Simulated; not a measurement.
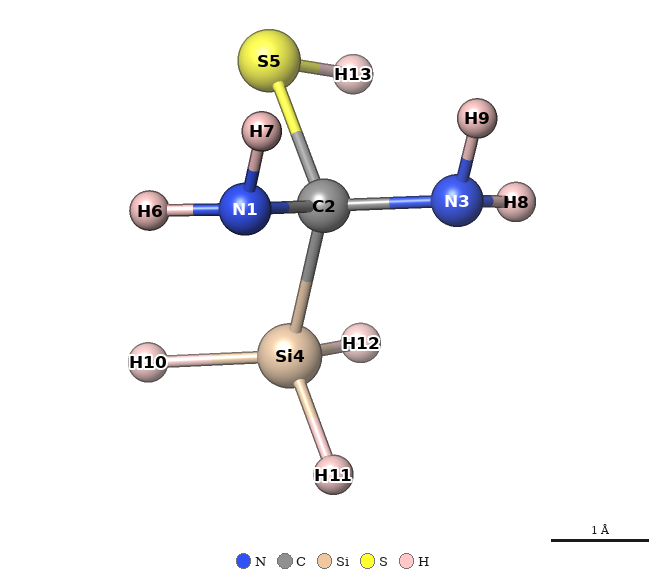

Orthographic view. Depth is shown by fading: the farther an atom, the more it takes the colour of the background. The computed structure is the end point of a PBE0-D4/def2-TZVP optimisation. No frequency run is at hand to confirm it as a minimum.

Write a Z-matrix (Å, degrees) in the order of the atom numbers, with these reference atoms: 2 to 1; 3 to 2, 1; 4 to 2, 3, 1; 5 to 2, 3, 1; 6 to 1, 2, 3; 7 to 1, 6, 2; 8 to 3, 2, 1; 9 to 3, 8, 2; 10 to 4, 2, 3; 11 to 4, 10, 6; 12 to 4, 10, 11; 13 to 5, 2, 3.

```
N  
C    1   1.434
N    2   1.428   1   109.4
Si   2   1.903   3   110.7   1  -120.2
S    2   1.907   3   113.5   1   119.9
H    1   1.012   2   111.6   3   178.5
H    1   1.015   6   108.0   2   123.0
H    3   1.011   2   111.6   1   177.5
H    3   1.016   8   107.3   2  -122.1
H    4   1.484   2   108.2   3   174.8
H    4   1.485  10   110.0   6    98.8
H    4   1.488  10   110.0  11   120.7
H    5   1.344   2    98.0   3    58.5
```

Time and hardware: the PBE0-D4/def2-TZVP relaxation behind this (13 atoms in its input) took 43 s of wall time on 4 threads of Arm Neoverse V1. Command: `dft run in.yaml --threads 4 --pin off --events-out ev --progress --plain --max-ram 10444MiB`. The host was shared, and the program was a development build.
